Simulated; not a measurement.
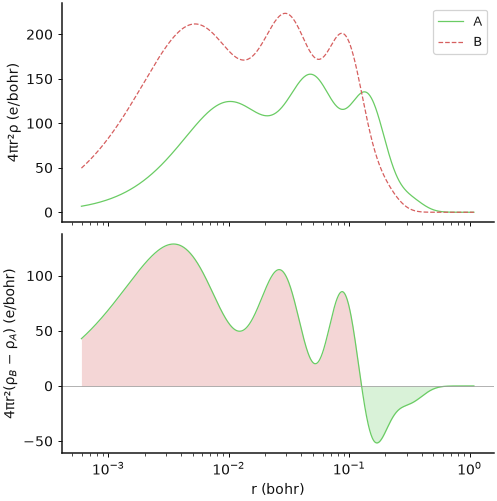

Two nuclei with the same 31 electrons, [Ar] 3d10 4s2 4p1 (4p1/2: 1), were computed: Fl⁸³⁺; Po⁵³⁺. Method: Dirac Kohn-Sham, PBE, spin-unpolarised, spherical densities, finite nucleus; computed with the in-house radial solver.

The plot shows both radial densities and the radial density of run B less that of run A; on the logarithmic r axis, areas aren't charges.

> Assign A and B and describe the change of the density.

A is Po⁵³⁺; B is Fl⁸³⁺. B holds 7.6 electrons more than A where the difference is positive (most at r = 0.0035 bohr) and 7.6 electrons fewer where it is negative (most at r = 0.17 bohr), with no net change. The larger nuclear charge draws every shell in.

Timing: of two timed runs behind this, the shorter took 0.11 s of wall time and the longer 0.12 s, on one thread (processor not recorded).
